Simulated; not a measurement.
U⁶⁹⁺ (Z = 92, 23 electrons) in the configuration [Ar] 3d5 (high spin). Method: non-relativistic Kohn-Sham, PBE, spin-polarised, spherical densities, point nucleus; computed with the in-house radial solver.

Wanted: the radial spin density.

The curve integrates to 5 unpaired electrons, held by 3d (+5). Its largest value, 41.7 electrons/bohr, lies near r = 0.11 bohr. Regions of the opposite sign are negligible. At the nucleus the spin density is −24.1 bohr⁻³.

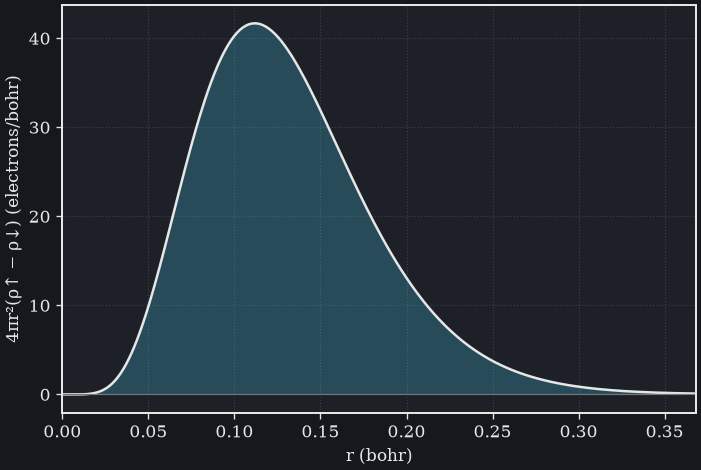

The run behind this needed 0.19 s on one thread (processor not recorded).
